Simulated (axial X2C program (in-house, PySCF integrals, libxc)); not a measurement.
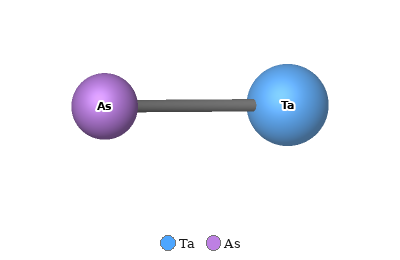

*The molecule at the reference distance of 2.264 Å.*

## TaAs: relativistic diatomic calculation

- system: TaAs, single determinant with M_S = 0 and |Λ| = 0 (not the lowest found).
- method: PBE0, spin-free X2C-1e, Ta dyall-cv3z, As dyall-cv3z (cores contracted) (axial X2C program (in-house, PySCF integrals, libxc))

The input:
```
{"zs": [73, 33], "q": 0, "bas": ["dyall-cv3z", "dyall-cv3z"], "levels": ["PBE0", "HF", "LDA"], "cc": true, "r0": 2.67, "thr": -1.0, "nmax": 90, "npts": 10, "nst": 2, "ntry": 6}
```

The line is the task of a batch: nuclear charges, charge, bases, the levels to run, a first guess of the distance and further settings. This report covers PBE0 without spin-orbit coupling. The log is that of the reference distance 2.264 Å, started from orbitals converged before.

Hardware: 1 thread of Arm Neoverse V1, 112 GiB of memory available, shared host.

Launched within a batch (the task file carries these settings):
```bash
python <driver script> task.json out
```

Log:
```
spin-free X2C-1e  PBE0
basis functions 288  fitting functions 1494  grid points 5799
iter        total energy     max residual
   1     -17865.811742478     5.32e-05
   2     -17865.811740783     2.15e-04
   3     -17865.811742611     1.38e-05
   4     -17865.811742619     5.51e-06
   5     -17865.811742624     4.26e-06
   6     -17865.811742625     1.17e-06
converged
one-electron -25687.15919272  Coulomb 7662.93906193  exact exchange -99.50890792  xc functional -305.15156483  nuclear repulsion 563.06886091
```

The points of the curve:

```
R (Å)    E (hartree)  dipole (D; origin at the first atom, positive when the second is positive)  highest filled (eV)  lowest empty (eV)
1.970  −17865.771366                                                                       −2.99                −5.88              −2.90
2.060  −17865.799667                                                                       −3.20                −5.89              −2.97
2.128  −17865.810080                                                                       −3.33                −5.89              −3.03
2.196  −17865.813549                                                                       −3.44                −5.89              −3.09
2.264  −17865.811743                                                                       −3.53                −5.89              −3.15
2.343  −17865.804710                                                                       −3.62                −5.89              −3.21
2.422  −17865.793883                                                                       −3.69                −5.88              −3.27
2.524  −17865.776366                                                                       −3.76                −5.87              −3.34
2.649  −17865.751951                                                                       −3.82                −5.76              −3.42
```

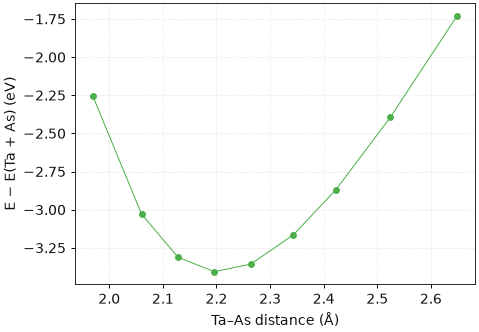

*Energy at 9 bond lengths, for one set of occupations held fixed; the line joins the points.*

A polynomial of degree 6 through 9 points gives rₑ = 2.204 Å, ωₑ = 392.3 cm⁻¹, ωₑxₑ = 0.57 cm⁻¹ and Bₑ = 0.06551 cm⁻¹. The minimum lies 3.41 eV below Ta + As, each computed as one determinant at the same level.

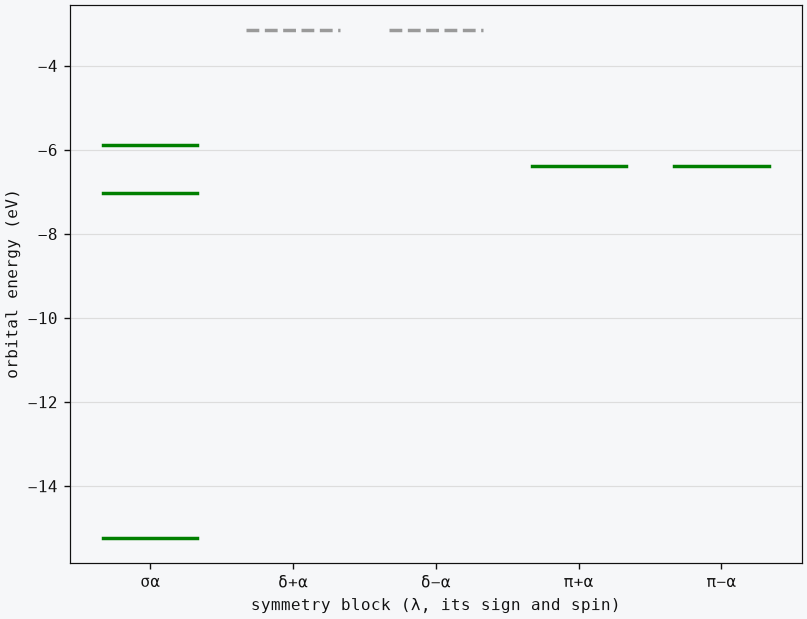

*Orbital energies near the frontier at 2.26 Å, filled (solid) and empty (dashed); a label such as π−α means λ = −1 and α spin, and the β levels equal the α ones.*

The highest filled orbital (σα; 51 % Ta d, 36 % Ta s) lies at −5.89 eV, the lowest empty one (δ+α; 99 % Ta d) at −3.15 eV.

Results in brief:

```
                 quantity                 value
                  outcome             converged
           bond length rₑ               2.204 Å
                       ωₑ            392.3 cm⁻¹
    energy at the minimum  −17865.81358 hartree
depth below the fragments               3.41 eV
                wall time                 8.8 s
              peak memory              0.83 GiB
```

Remarks:

To bear in mind: 9 of the 10 points asked for were kept.
